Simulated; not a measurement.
# C2H11AsSi: geometry relaxation (part 4 of 4)

C2H11AsSi; RKS PBE0-D4/def2-TZVP. The geometry is a transition state displaced along its imaginary mode. The reaction was set up to form Si1–As7 and C2–H6 and to break Si1–C2 and H6–As7 (atoms counted from 1 in the order of the input); sticks are drawn by distance alone.

Geometry of the input (Å):
```
Si -0.6297  -0.3343  -0.6659
C  0.7858  -1.4684  0.1795
H  -0.5875  -1.2029  -1.8462
H  -2.0186  -0.5215  -0.1323
C  -0.2088  1.3746  -1.3683
H  0.1065  -0.2302  0.9633
As -0.5771  1.0812  1.8267
H  0.2847  -2.4168  0.1060
H  1.2944  -1.4545  1.1651
H  1.5713  -1.3596  -0.5695
H  0.8602  1.5668  -1.2190
H  -0.7477  2.2268  -0.9347
H  -0.3879  1.3519  -2.4370
H  -0.6115  -0.0241  2.8573
H  0.8660  1.4109  2.0752
```

Trajectory as extended XYZ, continued
```
15
Properties=species:S:1:pos:R:3:forces:R:3 step=86 energy=-70960.18251
Si   -0.4006   -0.6058   -1.1104    0.0011   0.0009  -0.0019
C     1.0885   -1.5400   -0.4688    0.0006  -0.0100   0.0047
H    -0.9596   -1.3143   -2.2974    0.0003  -0.0009  -0.0021
H    -1.4661   -0.5947   -0.0655   -0.0019   0.0002   0.0024
C     0.0406    1.1512   -1.5744   -0.0053   0.0054  -0.0018
H    -1.8155    0.2115    2.8437    0.0213   0.0245  -0.0128
As   -0.8606    1.3278    2.4455    0.0033  -0.0433   0.0126
H     0.8221   -2.5629   -0.1933    0.0007   0.0002   0.0002
H     1.5049   -1.0507    0.4151    0.0018   0.0020   0.0025
H     1.8733   -1.5887   -1.2278    0.0020   0.0000  -0.0030
H     0.8085    1.1673   -2.3517    0.0040  -0.0020  -0.0056
H     0.4213    1.6982   -0.7086    0.0020   0.0032   0.0056
H    -0.8326    1.6885   -1.9507   -0.0053   0.0019  -0.0020
H    -0.5379    1.6503    3.8985    0.0015   0.0024  -0.0021
H     0.3137    0.3622    2.3458   -0.0261   0.0154   0.0033
15
Properties=species:S:1:pos:R:3:forces:R:3 step=90 energy=-70960.18324
Si   -0.3969   -0.6037   -1.1102    0.0017   0.0021  -0.0009
C     1.1025   -1.5236   -0.4711    0.0024   0.0006   0.0042
H    -0.9613   -1.3277   -2.2854    0.0013  -0.0005  -0.0001
H    -1.4541   -0.5885   -0.0568   -0.0015  -0.0002  -0.0002
C     0.0295    1.1515   -1.5957   -0.0002   0.0032   0.0011
H    -1.8852    0.3157    2.8094    0.0561   0.0734  -0.0199
As   -0.7888    1.3143    2.4531   -0.0039  -0.1412   0.0206
H     0.8439   -2.5448   -0.1821    0.0002   0.0001  -0.0002
H     1.5245   -1.0222    0.4036   -0.0007   0.0000  -0.0015
H     1.8808   -1.5763   -1.2366   -0.0001  -0.0015  -0.0006
H     0.7977    1.1643   -2.3729   -0.0007  -0.0007  -0.0025
H     0.4046    1.7122   -0.7359   -0.0009  -0.0016  -0.0003
H    -0.8484    1.6762   -1.9791   -0.0022   0.0003  -0.0007
H    -0.5204    1.6370    3.9173    0.0029  -0.0087  -0.0067
H     0.2717    0.2157    2.4424   -0.0544   0.0745   0.0077
15
Properties=species:S:1:pos:R:3:forces:R:3 step=94 energy=-70960.18630
Si   -0.3936   -0.5992   -1.1195    0.0051   0.0032   0.0009
C     1.1127   -1.4940   -0.4599   -0.0043  -0.0021  -0.0036
H    -0.9427   -1.3473   -2.2871   -0.0003  -0.0005   0.0017
H    -1.4566   -0.5831   -0.0717    0.0003   0.0004  -0.0002
C     0.0119    1.1544   -1.6283   -0.0059  -0.0045  -0.0028
H    -1.9395    0.4510    2.7663    0.0438   0.0361  -0.0083
As   -0.6844    1.2572    2.4594   -0.0030  -0.0791   0.0182
H     0.8593   -2.5099   -0.1479    0.0026   0.0045   0.0008
H     1.5326   -0.9703    0.4025   -0.0012   0.0010   0.0000
H     1.8903   -1.5608   -1.2250    0.0006   0.0021   0.0012
H     0.7755    1.1665   -2.4101    0.0001   0.0004   0.0006
H     0.3844    1.7285   -0.7765    0.0000  -0.0005   0.0015
H    -0.8744    1.6640   -2.0134    0.0020  -0.0006  -0.0013
H    -0.4790    1.6184    3.9243   -0.0080   0.0031  -0.0001
H     0.2035    0.0247    2.5868   -0.0316   0.0364  -0.0085
15
Properties=species:S:1:pos:R:3:forces:R:3 step=98 energy=-70960.18858
Si   -0.3961   -0.5949   -1.1287   -0.0198  -0.0180  -0.0019
C     1.1186   -1.4562   -0.4470    0.0213   0.0118   0.0324
H    -0.9328   -1.3702   -2.2843    0.0028  -0.0001  -0.0002
H    -1.4629   -0.5761   -0.0845   -0.0007   0.0009  -0.0016
C    -0.0095    1.1539   -1.6623    0.0153   0.0244   0.0019
H    -1.9594    0.6011    2.7008    0.1567   0.0532  -0.0388
As   -0.5597    1.1693    2.4633   -0.0697  -0.2099   0.1025
H     0.8814   -2.4691   -0.1140   -0.0039  -0.0054  -0.0101
H     1.5230   -0.9080    0.4080   -0.0005  -0.0005  -0.0078
H     1.9041   -1.5236   -1.2037   -0.0036  -0.0037  -0.0067
H     0.7643    1.1646   -2.4342   -0.0022  -0.0032  -0.0028
H     0.3476    1.7417   -0.8129   -0.0033   0.0014  -0.0040
H    -0.8954    1.6495   -2.0653   -0.0059  -0.0044  -0.0016
H    -0.4272    1.6005    3.9195    0.0113  -0.0055  -0.0323
H     0.1041   -0.1823    2.7451   -0.0978   0.1591  -0.0290
15
Properties=species:S:1:pos:R:3:forces:R:3 step=103 energy=-70960.19475
Si   -0.3912   -0.5946   -1.1273   -0.0077  -0.0013  -0.0031
C     1.1360   -1.4264   -0.4350    0.0048   0.0118  -0.0015
H    -0.9084   -1.3896   -2.2783   -0.0026  -0.0048  -0.0024
H    -1.4643   -0.5844   -0.0896   -0.0008  -0.0027   0.0031
C    -0.0366    1.1562   -1.6805    0.0064  -0.0042   0.0007
H    -1.9364    0.7937    2.6068    0.0074  -0.0217  -0.0129
As   -0.4466    1.0616    2.4720   -0.0007   0.0282   0.0067
H     0.9131   -2.4409   -0.0970   -0.0024   0.0007  -0.0004
H     1.5328   -0.8649    0.4144    0.0028  -0.0010  -0.0009
H     1.9200   -1.4885   -1.1940   -0.0001   0.0003   0.0032
H     0.7365    1.1698   -2.4529    0.0003   0.0037  -0.0003
H     0.3094    1.7608   -0.8387    0.0005   0.0012  -0.0009
H    -0.9322    1.6280   -2.0913   -0.0007  -0.0033   0.0017
H    -0.3518    1.5737    3.9024    0.0198  -0.0009   0.0021
H    -0.0801   -0.3542    2.8888   -0.0270  -0.0062   0.0049
15
Properties=species:S:1:pos:R:3:forces:R:3 step=107 energy=-70960.19734
Si   -0.3840   -0.6012   -1.1204    0.0053   0.0060  -0.0117
C     1.1594   -1.4008   -0.4258   -0.0125  -0.0081  -0.0026
H    -0.8951   -1.4168   -2.2609    0.0053   0.0062   0.0097
H    -1.4533   -0.5970   -0.0781    0.0049   0.0018  -0.0009
C    -0.0586    1.1501   -1.6915   -0.0051   0.0077   0.0035
H    -1.9034    0.9815    2.5423    0.0183   0.0005   0.0004
As   -0.3842    1.0110    2.4856   -0.0097  -0.0362   0.0175
H     0.9484   -2.4133   -0.0743    0.0062  -0.0042   0.0059
H     1.5516   -0.8237    0.4151    0.0013   0.0008  -0.0056
H     1.9410   -1.4652   -1.1869   -0.0013   0.0075  -0.0003
H     0.7075    1.1722   -2.4709   -0.0026  -0.0079   0.0024
H     0.2859    1.7665   -0.8576    0.0058  -0.0042   0.0057
H    -0.9644    1.6071   -2.0964   -0.0046  -0.0056  -0.0054
H    -0.2730    1.4826    3.9292   -0.0019  -0.0024  -0.0078
H    -0.2777   -0.4530    2.8907   -0.0094   0.0381  -0.0107
15
Properties=species:S:1:pos:R:3:forces:R:3 step=111 energy=-70960.19811
Si   -0.3780   -0.6063   -1.1094    0.0050  -0.0004  -0.0010
C     1.1793   -1.3933   -0.4325   -0.0057  -0.0091  -0.0030
H    -0.8980   -1.4270   -2.2415    0.0011   0.0016   0.0027
H    -1.4353   -0.6045   -0.0550    0.0021   0.0002  -0.0004
C    -0.0684    1.1450   -1.6884   -0.0072   0.0009   0.0001
H    -1.8805    1.0973    2.5088    0.0371  -0.0051  -0.0127
As   -0.3630    0.9844    2.4908   -0.0483  -0.0427   0.0346
H     0.9838   -2.4055   -0.0708    0.0023   0.0051  -0.0017
H     1.5803   -0.8067    0.3977    0.0002   0.0016   0.0013
H     1.9493   -1.4546   -1.2057   -0.0001   0.0009   0.0001
H     0.6861    1.1664   -2.4787   -0.0003  -0.0008   0.0010
H     0.2870    1.7636   -0.8606    0.0005   0.0001  -0.0008
H    -0.9821    1.5966   -2.0820    0.0032  -0.0007   0.0009
H    -0.2539    1.4306    3.9424    0.0112   0.0066  -0.0036
H    -0.4065   -0.4860    2.8849   -0.0010   0.0418  -0.0175
15
Properties=species:S:1:pos:R:3:forces:R:3 step=115 energy=-70960.19866
Si   -0.3726   -0.6123   -1.1063    0.0004   0.0003  -0.0012
C     1.1940   -1.3963   -0.4489    0.0013   0.0014  -0.0005
H    -0.9010   -1.4285   -2.2377    0.0006   0.0006   0.0002
H    -1.4199   -0.6202   -0.0420    0.0013  -0.0008   0.0004
C    -0.0761    1.1432   -1.6794    0.0001   0.0004  -0.0004
H    -1.8536    1.1595    2.4611    0.0149  -0.0006   0.0007
As   -0.3474    0.9559    2.5040   -0.0131  -0.0107   0.0058
H     1.0081   -2.4132   -0.0959    0.0000  -0.0014   0.0004
H     1.5959   -0.8146    0.3844    0.0002  -0.0012  -0.0010
H     1.9593   -1.4444   -1.2278   -0.0017   0.0002   0.0009
H     0.6704    1.1706   -2.4774   -0.0014  -0.0001   0.0014
H     0.2864    1.7594   -0.8529    0.0002  -0.0006   0.0009
H    -0.9950    1.5935   -2.0617   -0.0007  -0.0003   0.0002
H    -0.2556    1.4425    3.9437   -0.0023  -0.0002  -0.0031
H    -0.4929   -0.4949    2.9367    0.0004   0.0131  -0.0048
15
Properties=species:S:1:pos:R:3:forces:R:3 step=120 energy=-70960.19895
Si   -0.3669   -0.6230   -1.0999    0.0017   0.0004   0.0006
C     1.2099   -1.4071   -0.4674   -0.0013  -0.0015  -0.0015
H    -0.9024   -1.4271   -2.2366    0.0002   0.0002   0.0002
H    -1.4033   -0.6501   -0.0253    0.0008  -0.0001  -0.0007
C    -0.0860    1.1415   -1.6535   -0.0009  -0.0003  -0.0008
H    -1.8238    1.2248    2.3999    0.0142  -0.0054   0.0004
As   -0.3318    0.9507    2.5038   -0.0142  -0.0080   0.0095
H     1.0325   -2.4301   -0.1277    0.0006   0.0019  -0.0009
H     1.6154   -0.8353    0.3709    0.0000   0.0000  -0.0003
H     1.9687   -1.4396   -1.2534   -0.0009   0.0002   0.0013
H     0.6502    1.1831   -2.4604   -0.0014   0.0000   0.0017
H     0.2840    1.7485   -0.8236    0.0000  -0.0003  -0.0008
H    -1.0119    1.5920   -2.0183    0.0016  -0.0008   0.0011
H    -0.2728    1.4560    3.9388    0.0016   0.0033  -0.0029
H    -0.5615   -0.4840    2.9526   -0.0019   0.0103  -0.0068
15
Properties=species:S:1:pos:R:3:forces:R:3 step=124 energy=-70960.19914
Si   -0.3579   -0.6383   -1.0946    0.0002  -0.0003   0.0001
C     1.2332   -1.4212   -0.4980    0.0019   0.0006   0.0002
H    -0.9036   -1.4249   -2.2386    0.0000   0.0001   0.0001
H    -1.3791   -0.6929   -0.0065    0.0009   0.0000  -0.0007
C    -0.0982    1.1381   -1.6200   -0.0007   0.0013  -0.0006
H    -1.7769    1.3085    2.3190    0.0178  -0.0056   0.0058
As   -0.3173    0.9280    2.5129   -0.0185  -0.0195   0.0119
H     1.0697   -2.4535   -0.1803   -0.0001   0.0017  -0.0007
H     1.6411   -0.8646    0.3495   -0.0006  -0.0011  -0.0016
H     1.9841   -1.4277   -1.2922   -0.0023   0.0002   0.0020
H     0.6198    1.1991   -2.4419   -0.0018  -0.0001   0.0025
H     0.2873    1.7316   -0.7873   -0.0005  -0.0008  -0.0016
H    -1.0343    1.5905   -1.9558    0.0028  -0.0016   0.0005
H    -0.2883    1.4920    3.9270   -0.0029  -0.0008  -0.0076
H    -0.6794   -0.4648    3.0069    0.0039   0.0258  -0.0105
15
Properties=species:S:1:pos:R:3:forces:R:3 step=128 energy=-70960.19917
Si   -0.3586   -0.6377   -1.0948    0.0004   0.0002   0.0003
C     1.2318   -1.4200   -0.4959    0.0001  -0.0002  -0.0002
H    -0.9031   -1.4252   -2.2387    0.0001   0.0001   0.0001
H    -1.3809   -0.6913   -0.0077    0.0002  -0.0001  -0.0002
C    -0.0982    1.1383   -1.6214   -0.0004   0.0002  -0.0002
H    -1.7757    1.3052    2.3214    0.0020  -0.0002  -0.0001
As   -0.3160    0.9273    2.5123   -0.0020  -0.0012   0.0005
H     1.0678   -2.4519   -0.1772    0.0000   0.0004  -0.0002
H     1.6393   -0.8626    0.3512   -0.0001   0.0000  -0.0002
H     1.9832   -1.4276   -1.2895   -0.0003   0.0000   0.0003
H     0.6217    1.1986   -2.4415   -0.0002   0.0000   0.0005
H     0.2850    1.7328   -0.7884   -0.0001  -0.0002  -0.0002
H    -1.0335    1.5900   -1.9600    0.0004  -0.0004   0.0001
H    -0.2872    1.4896    3.9267    0.0000  -0.0002  -0.0001
H    -0.6755   -0.4655    3.0035    0.0001   0.0017  -0.0004
```

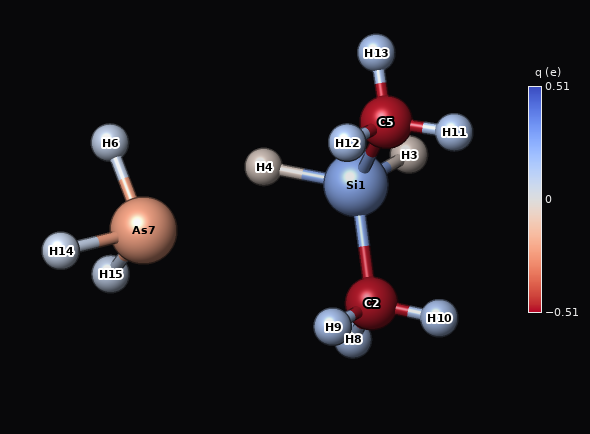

*Mulliken charges, as the colour of each atom (ball-and-stick view, seen at a tilt; atoms are numbered from 1 in the order of the input).*

By element: Si +0.23, C −0.49, H −0.04 to +0.14 and As −0.22 e.

Key numbers

```tsv
quantity	value
outcome	converged
total energy	−70960.1992 eV
mean-field energy	−70959.9509 eV
dispersion energy	−0.2483 eV
SCF solution under orbital rotations	stable
largest force (length of the vector) at the end	0.002 eV/Å
dipole moment	0.62 D
hardware	8 threads of Arm Neoverse V2, 108 GiB of memory available, shared host
wall time	5.2 min (CPU time 37 min)
peak memory	0.74 GiB
```
